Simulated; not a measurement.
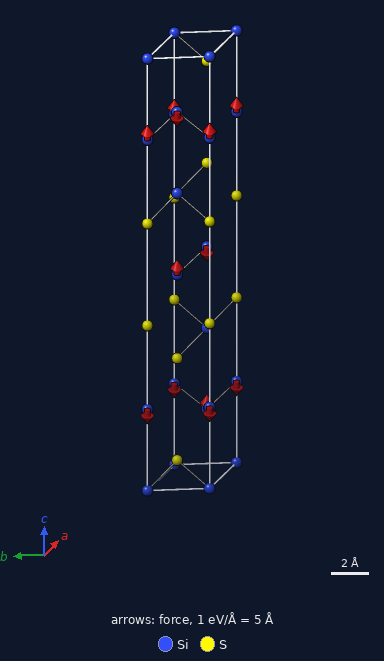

Starting geometry of a crystal of Si$_{3}$S$_{2}$ (a generated structure, set up in R-3m) with the computed forces as red arrows. A ball-and-stick model of the conventional cell (3 times the calculation's cell), seen from a free direction. Lengths and directions refer to the drawn axes.

The calculation used an electronic-structure code, DFT PBE, scalar-relativistic, plane waves, PAW. Set-up: plane-wave cutoff 420 eV; k-point mesh 12 × 12 × 12; occupations gaussian; smearing width 0.1 eV; no spin polarisation; cell and atoms relaxed; force threshold 0.01 eV/Å; at most 80 steps.

### What follows when this structure is relaxed?

It isn't relaxed: the largest force vector, on Si atoms, is 0.19 eV/Å. The final displacements follow the starting forces only in part (cosine between the two patterns 0.83). The energy falls by 10.6 meV per cell of the calculation in 4 accepted moves (7 points after the start). The largest force component goes from 0.19 to 0.0017 eV/Å. Pressure: 0.13 GPa at the start and 0.00 GPa at the end. The line search rejected the trial steps at points 2, 3 of the run, counted from 0. At 1 point the geometry stayed and the basis and grid were re-selected for the new cell (energy shift of 0.3 meV per cell of the calculation at most each time). The largest moves relative to the cell, 0.039 Å, are those of Si atoms. By element the largest moves are Si 0.039 Å, S 0.031 Å. Cell: a = b 3.446 → 3.462 Å (+0.5 %), c 26.857 → 27.358 Å (+1.9 %). Volume +2.8 %. Among the contacts that change: Si–Si 2.299 → 2.279 Å, S–Si 2.381 → 2.385 Å. The space group stays R-3m (No. 166).

Timing: the PBE cell relaxation behind this (5 atoms in its input) took 5.3 min (wall time) on one thread of AMD EPYC (Zen 3), with a peak memory of 0.57 GiB. The command was `dft run input.yaml --threads 1 --pin off --max-ram 2560MiB --backend cpu --events-out ev --progress --plain --runs-dir out`. The host was shared, so the time is rough. The program was a development build.
